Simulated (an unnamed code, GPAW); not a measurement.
**A Sn chain with a Ti atom on top of one atom: relaxation, then transmission at several levels**

Wanted: T(E) of a Sn chain with a Ti atom on top of one atom at a relaxed geometry in two programs, beside the unrelaxed structure.

Program: GPAW 26.7.0 and the unnamed code. Level of theory: unnamed-code plane waves; relaxation of the junction with the lead ends held; PAW set soft_1, in the first sound run; inputs show where later runs differ. Results are calculated unless marked as measured.

### Step 1. The structure

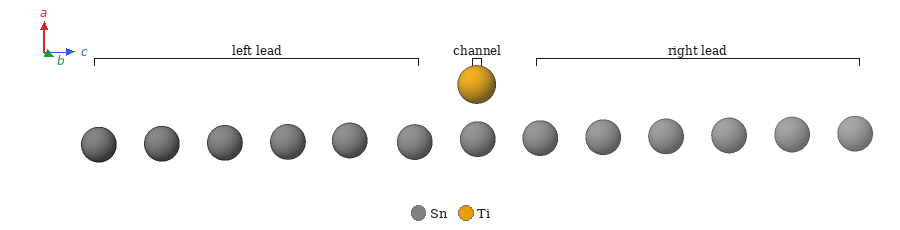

The starting structure, seen from the side, with the c axis across the page (tin grey, titanium orange).

The cell holds 14 atoms: 13 Sn and 1 Ti. Its edges and angles: a = 9.000 Å, b = 9.000 Å, c = 35.750 Å, α = 90.0°, β = 90.0°, γ = 90.0°. Regions: left lead, 6 atoms (6 Sn); channel, 2 atoms (1 Sn and 1 Ti); right lead, 6 atoms (6 Sn). Vacuum lies along a and b. The structure is stacked along c, and the current runs across the ab planes.

### Step 2. Relaxing the atoms

Transmission follows bond lengths closely, so the atoms between the held lead ends are relaxed first, from a slightly shaken start that lets symmetry break.

input.yaml

```yaml
crystal:
  lattice:
    - [9.0, 0.0, 0.0]
    - [0.0, 9.0, 0.0]
    - [0.0, 0.0, 35.75]
  atoms:
    - { symbol: Sn, position: [0.5, 0.5, 0.0384615385] }
    - { symbol: Sn, position: [0.5, 0.5, 0.1153846154] }
    - { symbol: Sn, position: [0.5, 0.5, 0.1923076923] }
    - { symbol: Sn, position: [0.5, 0.5, 0.2692307692] }
    - { symbol: Sn, position: [0.5023183992, 0.4967350861, 0.3448334347] }
    - { symbol: Sn, position: [0.4902500981, 0.4988225595, 0.4241238655] }
    - { symbol: Sn, position: [0.5001102421, 0.5017061468, 0.5008586614] }
    - { symbol: Ti, position: [0.7623039578, 0.5088409557, 0.4992641329] }
    - { symbol: Sn, position: [0.5012451769, 0.5091319361, 0.5768272008] }
    - { symbol: Sn, position: [0.5003809817, 0.4982937349, 0.6541268754] }
    - { symbol: Sn, position: [0.5, 0.5, 0.7307692308] }
    - { symbol: Sn, position: [0.5, 0.5, 0.8076923077] }
    - { symbol: Sn, position: [0.5, 0.5, 0.8846153846] }
    - { symbol: Sn, position: [0.5, 0.5, 0.9615384615] }
kpoints:
  mp_grid: { grid: [1, 1, 2] }
hamiltonian:
  xc: pbe
  pseudopotentials: { kind: paw, paw: { folder: soft_1 } }
scf:
  occupations: { method: fermi_dirac, width: 0.1 }
relax:
  f_tol: 0.03
  max_steps: 80
  constraints: [{ sites: [0, 1, 2, 3, 10, 11, 12, 13] }]
```

Launch:

```console
> dft run input.yaml --threads 4 --pin off --max-ram 8192MiB --backend cpu --events-out ev --progress --plain --runs-dir out
```

Numbers of over 12 decimals in the logs are rounded to 6 here.

What it wrote:

```text
Engine: dft, aarch64-unknown-linux-gnu
Pseudopotentials: kind: paw
Pseudopotential: Sn, paw, valence charge 14, recommended cutoff 420 eV (normal), soft_1/Sn.paw
Pseudopotential: Ti, paw, valence charge 12, recommended cutoff 420 eV (normal), soft_1/Ti.paw
Functional definition: PBE
  parameter kappa = 0.804
  parameter beta = 0.066725
  exchange = pbe_x(kappa = kappa, mu = beta*pi^2/3)
  correlation = pbe_c(beta = beta)
Crystal: 14 atoms, lattice volume = 2895.750 Å³
Basis set: ecut = 420 eV, 56539 PW (Γ), exchange–correlation on 128×128×480 points (8 copies of the dense FFT grid, shifted against one another)
Bands: 117, of which v1, the nominal top of the filled ones, is band 97 counted from 1 (96 counted from 0)
Symmetry: 1 space group operations
Space group: P1 (ITA 1), of the structure as read, at distance tolerance 1.4e-4 Å
k-points: 2
Non-local potential: Sn, projectors of the file, l = 0: 2, l = 1: 2, l = 2: 2, l = 3: 1
Non-local potential: Ti, projectors of the file, l = 0: 3, l = 1: 2, l = 2: 3, l = 3: 1
PAW form: soft (Blöchl's): semilocal exchange-correlation on the pseudo side does not see the compensation charge
PAW one-centre angular grid: Sn, 590 points (default); XC on 64 Gauss nodes
PAW one-centre angular grid: Ti, 590 points (default); XC on 64 Gauss nodes
Initial density: superposition of atomic densities (neutral atoms: chi_scale 0, normalization atom)
Initial wavefunctions: pseudopotential atomic-orbital guess
Functional: x = pbe(κ = 0.804, μ = 0.219515), c = pbe(β = 0.066725)
SCF iter   1: F=—  HF=-80796.656929 eV  |F-HF|=—  |Δ(HF+E_count)|=         —  Δρ=1.67e-2  dr2=2.16e1  ethr=3.10e-3  ⟨swp⟩=6.5  Hψ=913  notcnv=0
preconditioner: auto → LDOS  [metal: Δε(μ)=0.039 eV  Ē_g=4.916 eV  σ=0.100 eV  W_gap=0.10  n_scr=278 (ndim 8)  ℏωp=5.2 eV  f_vac=0.680  D(μ)=22.02/eV (n_scr^D=84)  β→1.0]
SCF iter   2: F=—  HF=-80795.774157 eV  |F-HF|=—  |Δ(HF+E_count)|=   8.83e-1  Δρ=1.61e-2  dr2=1.54e1  ethr=3.10e-3  ⟨swp⟩=5.0  Hψ=602  notcnv=0
SCF iter   3: F=—  HF=-80794.376110 eV  |F-HF|=—  |Δ(HF+E_count)|=    1.40e0  Δρ=4.72e-3  dr2=1.98e0  ethr=3.10e-3  ⟨swp⟩=3.5  Hψ=507  notcnv=0
SCF iter   4: F=—  HF=-80794.329445 eV  |F-HF|=—  |Δ(HF+E_count)|=   4.67e-2  Δρ=4.70e-3  dr2=2.03e0  ethr=1.02e-3  ⟨swp⟩=2.0  Hψ=358  notcnv=0
SCF iter   5: F=—  HF=-80794.295020 eV  |F-HF|=—  |Δ(HF+E_count)|=   3.44e-2  Δρ=2.14e-3  dr2=4.26e-1  ethr=1.02e-3  ⟨swp⟩=1.0  Hψ=234  notcnv=0
SCF iter   6: F=—  HF=-80794.294081 eV  |F-HF|=—  |Δ(HF+E_count)|=   9.40e-4  Δρ=6.77e-4  dr2=1.19e-2  ethr=2.20e-4  ⟨swp⟩=1.0  Hψ=234  notcnv=0
SCF iter   7: F=—  HF=-80794.293841 eV  |F-HF|=—  |Δ(HF+E_count)|=   2.39e-4  Δρ=2.17e-4  dr2=2.24e-3  ethr=6.15e-6  ⟨swp⟩=2.0  Hψ=432  notcnv=0
SCF iter   8: F=—  HF=-80794.294438 eV  |F-HF|=—  |Δ(HF+E_count)|=   5.96e-4  Δρ=1.73e-4  dr2=1.44e-3  ethr=1.15e-6  ⟨swp⟩=2.0  Hψ=433  notcnv=0
SCF iter   9: F=—  HF=-80794.294479 eV  |F-HF|=—  |Δ(HF+E_count)|=   4.14e-5  Δρ=1.35e-4  dr2=2.03e-3  ethr=7.42e-7  ⟨swp⟩=2.0  Hψ=264  notcnv=0
SCF iter  10: F=—  HF=-80794.294479 eV  |F-HF|=—  |Δ(HF+E_count)|=   1.99e-7  Δρ=4.71e-5  dr2=2.45e-4  ethr=7.42e-7  ⟨swp⟩=1.0  Hψ=234  notcnv=0
SCF iter  11: F=-80794.294476 eV  HF=-80794.294482 eV  |F-HF|=5.61e-6  |Δ(HF+E_count)|=   2.82e-6  Δρ=9.56e-6  dr2=7.39e-6  ethr=1.16e-8  ⟨swp⟩=4.0  Hψ=741  notcnv=0
SCF 1 converged in 11 iterations: F = -80794.294476 eV  dr2 = 7.39e-6
  greatest PAW one-centre occupation: 0.999 electrons in one spin orbital (limit 2), on the Ti atom at site 7 (counted from 0), in its partial waves of l = 0
relax step   1: F+E_penalty+E_count = -80794.29447604 eV  Δ(F+E_penalty+E_count) = +0.000e0 eV  max|allowed force component| = 3.129e0 eV/Å  Δτ_max = 0.0000 Å  (11 SCF iters, dr2 threshold 2.25e-5 eV, accepted)
Initial density: handed on by an earlier stage of this run
Initial wavefunctions: those handed on with the density
SCF iter   1: F=—  HF=-80794.882276 eV  |F-HF|=—  |Δ(HF+E_count)|=         —  Δρ=8.32e-3  dr2=8.53e0  ethr=3.10e-3  ⟨swp⟩=5.5  Hψ=691  notcnv=0
preconditioner: auto → LDOS  [metal: Δε(μ)=0.229 eV  Ē_g=4.774 eV  σ=0.100 eV  W_gap=0.49  n_scr=278 (ndim 8)  ℏωp=5.2 eV  f_vac=0.698  D(μ)=18.91/eV (n_scr^D=68)  β→1.0]
SCF iter   2: F=—  HF=-80794.764103 eV  |F-HF|=—  |Δ(HF+E_count)|=   1.18e-1  Δρ=4.68e-3  dr2=1.84e0  ethr=3.10e-3  ⟨swp⟩=2.0  Hψ=273  notcnv=0
SCF iter   3: F=—  HF=-80794.735807 eV  |F-HF|=—  |Δ(HF+E_count)|=   2.83e-2  Δρ=6.11e-4  dr2=1.01e-2  ethr=9.48e-4  ⟨swp⟩=2.0  Hψ=252  notcnv=0
SCF iter   4: F=—  HF=-80794.739769 eV  |F-HF|=—  |Δ(HF+E_count)|=   3.96e-3  Δρ=4.94e-4  dr2=1.79e-2  ethr=5.22e-6  ⟨swp⟩=2.5  Hψ=433  notcnv=0
SCF iter   5: F=—  HF=-80794.740276 eV  |F-HF|=—  |Δ(HF+E_count)|=   5.07e-4  Δρ=1.89e-4  dr2=4.32e-3  ethr=5.22e-6  ⟨swp⟩=2.0  Hψ=240  notcnv=0
SCF iter   6: F=—  HF=-80794.740350 eV  |F-HF|=—  |Δ(HF+E_count)|=   7.37e-5  Δρ=6.57e-5  dr2=1.58e-4  ethr=2.22e-6  ⟨swp⟩=1.0  Hψ=234  notcnv=0
SCF iter   7: F=—  HF=-80794.740355 eV  |F-HF|=—  |Δ(HF+E_count)|=   5.08e-6  Δρ=4.14e-5  dr2=1.32e-4  ethr=8.13e-8  ⟨swp⟩=2.0  Hψ=447  notcnv=0
SCF iter   8: F=-80794.740332 eV  HF=-80794.740358 eV  |F-HF|=2.67e-5  |Δ(HF+E_count)|=   3.41e-6  Δρ=1.72e-5  dr2=3.11e-5  ethr=5.15e-8  ⟨swp⟩=3.0  Hψ=736  notcnv=0
SCF 2 converged in 8 iterations: F = -80794.740332 eV  dr2 = 3.11e-5
relax step   2: F+E_penalty+E_count = -80794.74033156 eV  Δ(F+E_penalty+E_count) = -4.459e-1 eV  max|allowed force component| = 7.264e-1 eV/Å  Δτ_max = 0.1941 Å  (8 SCF iters, dr2 threshold 1.00e-4 eV, accepted)
iter 1 solved again at ethr=2.49e-3 eV; its pass at ethr=3.10e-3 eV (dr2=4.83e0 eV) is discarded
SCF iter   1: F=—  HF=-80795.261135 eV  |F-HF|=—  |Δ(HF+E_count)|=         —  Δρ=6.62e-3  dr2=4.77e0  ethr=2.49e-3  ⟨swp⟩=1.0  Hψ=826  notcnv=0
preconditioner: auto → LDOS  [metal: Δε(μ)=0.208 eV  Ē_g=4.783 eV  σ=0.100 eV  W_gap=0.45  n_scr=278 (ndim 8)  ℏωp=5.2 eV  f_vac=0.699  D(μ)=19.24/eV (n_scr^D=68)  β→1.0]
SCF iter   2: F=—  HF=-80795.164894 eV  |F-HF|=—  |Δ(HF+E_count)|=   9.62e-2  Δρ=3.50e-3  dr2=6.33e-1  ethr=2.46e-3  ⟨swp⟩=1.5  Hψ=236  notcnv=0
SCF iter   3: F=—  HF=-80795.157999 eV  |F-HF|=—  |Δ(HF+E_count)|=   6.90e-3  Δρ=1.53e-3  dr2=1.47e-1  ethr=3.26e-4  ⟨swp⟩=2.0  Hψ=447  notcnv=0
SCF iter   4: F=—  HF=-80795.155250 eV  |F-HF|=—  |Δ(HF+E_count)|=   2.75e-3  Δρ=7.93e-4  dr2=4.73e-2  ethr=7.60e-5  ⟨swp⟩=1.0  Hψ=234  notcnv=0
SCF iter   5: F=—  HF=-80795.156178 eV  |F-HF|=—  |Δ(HF+E_count)|=   9.27e-4  Δρ=3.21e-4  dr2=2.20e-3  ethr=2.44e-5  ⟨swp⟩=1.0  Hψ=234  notcnv=0
SCF iter   6: F=—  HF=-80795.156618 eV  |F-HF|=—  |Δ(HF+E_count)|=   4.41e-4  Δρ=1.94e-4  dr2=8.62e-4  ethr=1.14e-6  ⟨swp⟩=2.0  Hψ=447  notcnv=0
SCF iter   7: F=—  HF=-80795.156540 eV  |F-HF|=—  |Δ(HF+E_count)|=   7.85e-5  Δρ=6.51e-5  dr2=5.69e-4  ethr=4.44e-7  ⟨swp⟩=2.0  Hψ=433  notcnv=0
SCF iter   8: F=—  HF=-80795.156554 eV  |F-HF|=—  |Δ(HF+E_count)|=   1.42e-5  Δρ=5.37e-5  dr2=3.52e-4  ethr=2.94e-7  ⟨swp⟩=1.0  Hψ=234  notcnv=0
SCF iter   9: F=-80795.156532 eV  HF=-80795.156556 eV  |F-HF|=2.33e-5  |Δ(HF+E_count)|=   1.50e-6  Δρ=1.57e-5  dr2=2.64e-5  ethr=1.70e-8  ⟨swp⟩=3.0  Hψ=734  notcnv=0
SCF 3 converged in 9 iterations: F = -80795.156532 eV  dr2 = 2.64e-5
relax step   3: F+E_penalty+E_count = -80795.15653223 eV  Δ(F+E_penalty+E_count) = -4.162e-1 eV  max|allowed force component| = 7.519e-1 eV/Å  Δτ_max = 0.1953 Å  (9 SCF iters, dr2 threshold 3.30e-5 eV, accepted)
[... from here on, the SCF cycles and remarks between the steps are left out ...]
relax step   4: F+E_penalty+E_count = -80795.69867412 eV  Δ(F+E_penalty+E_count) = -5.421e-1 eV  max|allowed force component| = 8.876e-1 eV/Å  Δτ_max = 0.1948 Å  (9 SCF iters, dr2 threshold 3.53e-5 eV, accepted)
relax step   5: F+E_penalty+E_count = -80796.25249478 eV  Δ(F+E_penalty+E_count) = -5.538e-1 eV  max|allowed force component| = 7.957e-1 eV/Å  Δτ_max = 0.1953 Å  (7 SCF iters, dr2 threshold 1.00e-4 eV, accepted)
relax step   6: F+E_penalty+E_count = -80796.64405977 eV  Δ(F+E_penalty+E_count) = -3.916e-1 eV  max|allowed force component| = 3.051e-1 eV/Å  Δτ_max = 0.1948 Å  (6 SCF iters, dr2 threshold 1.00e-4 eV, accepted)
relax step   7: F+E_penalty+E_count = -80796.69069532 eV  Δ(F+E_penalty+E_count) = -4.664e-2 eV  max|allowed force component| = 2.573e-1 eV/Å  Δτ_max = 0.1949 Å  (7 SCF iters, dr2 threshold 1.37e-5 eV, accepted)
relax step   8: F+E_penalty+E_count = -80796.71734963 eV  Δ(F+E_penalty+E_count) = -2.665e-2 eV  max|allowed force component| = 5.985e-2 eV/Å  Δτ_max = 0.1946 Å  (6 SCF iters, dr2 threshold 9.74e-6 eV, accepted)
relax step   9: F+E_penalty+E_count = -80796.73256858 eV  Δ(F+E_penalty+E_count) = -1.522e-2 eV  max|allowed force component| = 5.036e-2 eV/Å  Δτ_max = 0.1921 Å  (8 SCF iters, accepted)
relax step  10: F+E_penalty+E_count = -80796.74119035 eV  Δ(F+E_penalty+E_count) = -8.622e-3 eV  max|allowed force component| = 6.964e-2 eV/Å  Δτ_max = 0.1936 Å  (9 SCF iters, accepted)
relax step  11: F+E_penalty+E_count = -80796.74563373 eV  Δ(F+E_penalty+E_count) = -4.443e-3 eV  max|allowed force component| = 8.459e-2 eV/Å  Δτ_max = 0.2000 Å  (7 SCF iters, dr2 threshold 3.43e-6 eV, accepted)
relax step  12: F+E_penalty+E_count = -80796.75279906 eV  Δ(F+E_penalty+E_count) = -7.165e-3 eV  max|allowed force component| = 3.814e-2 eV/Å  Δτ_max = 0.1191 Å  (6 SCF iters, dr2 threshold 7.16e-6 eV, accepted)
relax step  13: F+E_penalty+E_count = -80796.76050284 eV  Δ(F+E_penalty+E_count) = -7.704e-3 eV  max|allowed force component| = 1.651e-2 eV/Å  Δτ_max = 0.1829 Å  (8 SCF iters, accepted)
relax step  14: F+E_penalty+E_count = -80796.76053531 eV  Δ(F+E_penalty+E_count) = -3.247e-5 eV  max|allowed force component| = 2.325e-1 eV/Å  Δτ_max = 0.1950 Å  (9 SCF iters, accepted)
relax step  15: F+E_penalty+E_count = -80796.76529843 eV  Δ(F+E_penalty+E_count) = -4.763e-3 eV  max|allowed force component| = 7.287e-2 eV/Å  Δτ_max = 0.0372 Å  (5 SCF iters, dr2 threshold 1.01e-5 eV, accepted)
relax step  16: F+E_penalty+E_count = -80796.76772702 eV  Δ(F+E_penalty+E_count) = -2.429e-3 eV  max|allowed force component| = 1.912e-2 eV/Å  Δτ_max = 0.0952 Å  (8 SCF iters, accepted)
relax step  17: F+E_penalty+E_count = -80796.76875267 eV  Δ(F+E_penalty+E_count) = -1.026e-3 eV  max|allowed force component| = 5.349e-2 eV/Å  Δτ_max = 0.1002 Å  (8 SCF iters, accepted)
relax step  18: F+E_penalty+E_count = -80796.76916174 eV  Δ(F+E_penalty+E_count) = -4.091e-4 eV  max|allowed force component| = 2.666e-2 eV/Å  Δτ_max = 0.0416 Å  (7 SCF iters, accepted)
SCF iter   1: F=—  HF=-80796.769358 eV  |F-HF|=—  |Δ(HF+E_count)|=         —  Δρ=3.55e-4  dr2=3.73e-3  ethr=2.94e-5  ⟨swp⟩=3.0  Hψ=440  notcnv=0
preconditioner: auto → LDOS  [metal: Δε(μ)=0.046 eV  Ē_g=4.731 eV  σ=0.100 eV  W_gap=0.11  n_scr=278 (ndim 8)  ℏωp=5.2 eV  f_vac=0.698  D(μ)=16.50/eV (n_scr^D=58)  β→1.0]
SCF iter   2: F=—  HF=-80796.769463 eV  |F-HF|=—  |Δ(HF+E_count)|=   1.05e-4  Δρ=1.77e-4  dr2=8.61e-4  ethr=1.92e-6  ⟨swp⟩=2.0  Hψ=475  notcnv=0
SCF iter   3: F=—  HF=-80796.769265 eV  |F-HF|=—  |Δ(HF+E_count)|=   1.98e-4  Δρ=5.20e-5  dr2=8.40e-5  ethr=4.44e-7  ⟨swp⟩=2.0  Hψ=439  notcnv=0
SCF iter   4: F=—  HF=-80796.769496 eV  |F-HF|=—  |Δ(HF+E_count)|=   2.31e-4  Δρ=1.07e-5  dr2=4.07e-6  ethr=4.33e-8  ⟨swp⟩=2.0  Hψ=425  notcnv=0
SCF iter   5: F=—  HF=-80796.769499 eV  |F-HF|=—  |Δ(HF+E_count)|=   2.89e-6  Δρ=4.78e-6  dr2=8.71e-7  ethr=2.10e-9  ⟨swp⟩=2.0  Hψ=445  notcnv=0
SCF iter   6: F=-80796.769499 eV  HF=-80796.769499 eV  |F-HF|=1.63e-8  |Δ(HF+E_count)|=   3.41e-9  Δρ=9.70e-7  dr2=3.88e-8  ethr=5.15e-11  ⟨swp⟩=4.0  Hψ=982  notcnv=0
SCF 19 converged in 6 iterations: F = -80796.769499 eV  dr2 = 3.88e-8
relax step  19: F+E_penalty+E_count = -80796.76949902 eV  Δ(F+E_penalty+E_count) = -3.373e-4 eV  max|allowed force component| = 1.087e-2 eV/Å  Δτ_max = 0.0316 Å  (6 SCF iters, accepted)
SCF converged after 6 iterations
Free energy (F): -80796.769499 eV
Harris-Foulkes:  -80796.769499 eV  (|F-HF|=1.63e-8)
Internal energy: -80796.218070 eV  (E = F + TS)
E sigma→0 (E₀):  -80796.493785 eV
Entropy (-TS):   -0.551429 eV (-39.388 meV/atom)
Fermi energy:    -2.371632 eV
--- Per-component energies (eV) ---
  E_band       = -3733.233323
  E_kinetic    = 2433.654139
  E_local      = -42609.020344  (includes V_loc(G=0)·N_el)
  E_nonlocal   = 1945.916808
  E_hartree    = 20006.197988
  E_xc         = -1725.695081
  E_vxc        = -1150.187837  (∫ρ·V_xc dr)
  E_paw        = -57834.924641  (= ΣΔE_a)
  E_vpaw       = -4365.998477  (= ΣTr[D̂ρ^β])
  E_aug_tail   = 0.003739  (compensation charges beyond the density's cutoff)
  E_ewald      = -3012.350677
  E_smearing   = -0.551429  (= −TS)
  E_closure    = 0.000000  (closes the sum)
  Σ components = -80796.769499   (vs F -80796.769499, Δ=0.00e0)
--- Forces (eV/Å), atoms counted from 1 ---
  atom   1  Sn    -0.00066179     0.00078960     0.03507018
  atom   2  Sn    -0.00089048    -0.00009590     0.04272360
  atom   3  Sn    -0.01951548    -0.01461881     0.06677925
  atom   4  Sn     0.01169261     0.00999730     0.57676399
  atom   5  Sn    -0.00044918    -0.00061658    -0.00707532
  atom   6  Sn     0.00092612     0.00084194     0.00184087
  atom   7  Sn    -0.00105302    -0.00345465    -0.00069147
  atom   8  Ti    -0.00055965     0.00096509    -0.00381700
  atom   9  Sn    -0.00022935    -0.00171602     0.01086955
  atom  10  Sn     0.00342190     0.00065284    -0.00142270
  atom  11  Sn     0.00836501     0.00767914    -0.57489123
  atom  12  Sn     0.01620615     0.00854880    -0.10137589
  atom  13  Sn    -0.01294016    -0.00718585    -0.08641042
  atom  14  Sn    -0.00425153    -0.00164809     0.04163138
  max |Σ_I F_I| component: 1.39e-4 eV/Å
--- Relaxed structure (19 steps of the walk, 19 accepted, 0 SCFs on fresh bases) ---
  F+E_penalty+E_count = -80796.76949902 eV   max|allowed force component| = 1.087e-2 eV/Å
  atoms:
    - { symbol: Sn, position: [0.5, 0.5, 0.0384615385] }
    - { symbol: Sn, position: [0.5, 0.5, 0.1153846154] }
    - { symbol: Sn, position: [0.5, 0.5, 0.1923076923] }
    - { symbol: Sn, position: [0.5, 0.5, 0.2692307692] }
    - { symbol: Sn, position: [0.523055, 0.517771, 0.353729] }
    - { symbol: Sn, position: [0.517324, 0.516288, 0.435633] }
    - { symbol: Sn, position: [0.364693, 0.409974, 0.509608] }
    - { symbol: Ti, position: [0.607331, 0.584655, 0.505487] }
    - { symbol: Sn, position: [0.540249, 0.531640, 0.577209] }
    - { symbol: Sn, position: [0.423001, 0.455301, 0.651706] }
    - { symbol: Sn, position: [0.5, 0.5, 0.7307692308] }
    - { symbol: Sn, position: [0.5, 0.5, 0.8076923077] }
    - { symbol: Sn, position: [0.5, 0.5, 0.8846153846] }
    - { symbol: Sn, position: [0.5, 0.5, 0.9615384615] }
```

Wall time 3.5 min (4 threads of Arm Neoverse V1, shared host); peak memory 3.5 GiB; 14 min of CPU time.

Step by step:

```
step  energy less that of the first step (eV)  largest force component (eV/Å)
   1                                   0.0000                          3.1290
   2                                  -0.4459                          0.7264
   3                                  -0.8621                          0.7519
   4                                  -1.4042                          0.8876
   5                                  -1.9580                          0.7957
   6                                  -2.3496                          0.3051
   7                                  -2.3962                          0.2573
   8                                  -2.4229                          0.0598
   9                                  -2.4381                          0.0504
  10                                  -2.4467                          0.0696
  11                                  -2.4512                          0.0846
  12                                  -2.4583                          0.0381
  13                                  -2.4660                          0.0165
  14                                  -2.4661                          0.2325
  15                                  -2.4708                          0.0729
  16                                  -2.4733                          0.0191
  17                                  -2.4743                          0.0535
  18                                  -2.4747                          0.0267
  19                                  -2.4750                          0.0109
```

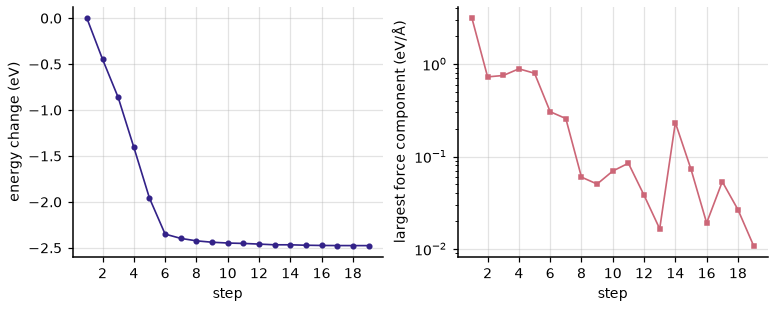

Energy and largest force along the relaxation.

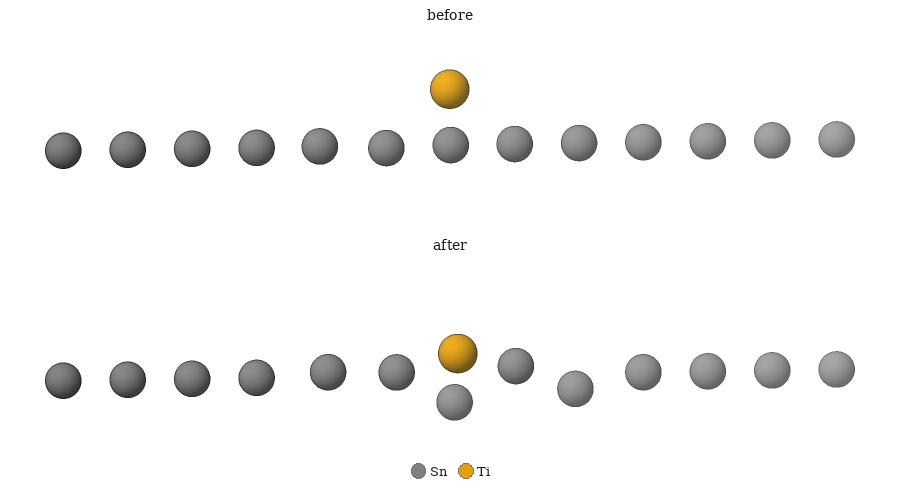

Before and after, at one scale.

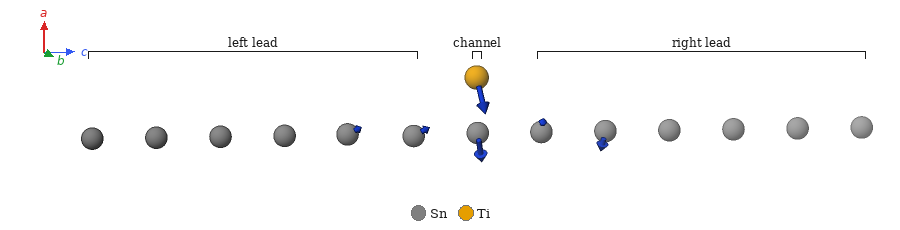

Displacements in the relaxation, scaled; the longest in the cell stands for 1.57 Å.

The atoms that moved most (Å):

```
atom      dx      dy      dz  length
 Ti8  -1.395   0.682   0.222   1.569
 Sn7  -1.219  -0.826   0.313   1.505
Sn10  -0.696  -0.387  -0.087   0.801
 Sn6   0.244   0.157   0.411   0.503
 Sn5   0.187   0.189   0.318   0.414
 Sn9   0.351   0.203   0.014   0.406
```

Final coordinates:

```cif
data_structure
_symmetry_space_group_name_H-M 'P 1'
_symmetry_Int_Tables_number 1
_cell_length_a 9.0000
_cell_length_b 9.0000
_cell_length_c 35.7500
_cell_angle_alpha 90.000
_cell_angle_beta 90.000
_cell_angle_gamma 90.000
_cell_volume 2895.75
loop_
_atom_site_label
_atom_site_type_symbol
_atom_site_fract_x
_atom_site_fract_y
_atom_site_fract_z
_atom_site_occupancy
Sn1 Sn 0.50000 0.50000 0.03846 1
Sn2 Sn 0.50000 0.50000 0.11538 1
Sn3 Sn 0.50000 0.50000 0.19231 1
Sn4 Sn 0.50000 0.50000 0.26923 1
Sn5 Sn 0.52305 0.51777 0.35373 1
Sn6 Sn 0.51732 0.51629 0.43563 1
Sn7 Sn 0.36469 0.40997 0.50961 1
Ti8 Ti 0.60733 0.58466 0.50549 1
Sn9 Sn 0.54025 0.53164 0.57721 1
Sn10 Sn 0.42300 0.45530 0.65171 1
Sn11 Sn 0.50000 0.50000 0.73077 1
Sn12 Sn 0.50000 0.50000 0.80769 1
Sn13 Sn 0.50000 0.50000 0.88462 1
Sn14 Sn 0.50000 0.50000 0.96154 1
```

This step gave:

| Item | Value |
| --- | --- |
| free energy | -80796.7695 eV |
| smearing term TS | 0.5514 eV |
| symmetry operations | 1 |

The relaxation lowered the energy of the cell by 2.48 eV.

[end of part 1 of 4]

[Logs are printed without paths, hosts, clocks, repeated set-up lines and the standing remarks that a program may print on its own settings, such as how far it seeks lower states.]

[Hosts, paths, dates, database ids (printed as entryN), source tags and the programs' standing remarks are cut or masked in the printed files.]
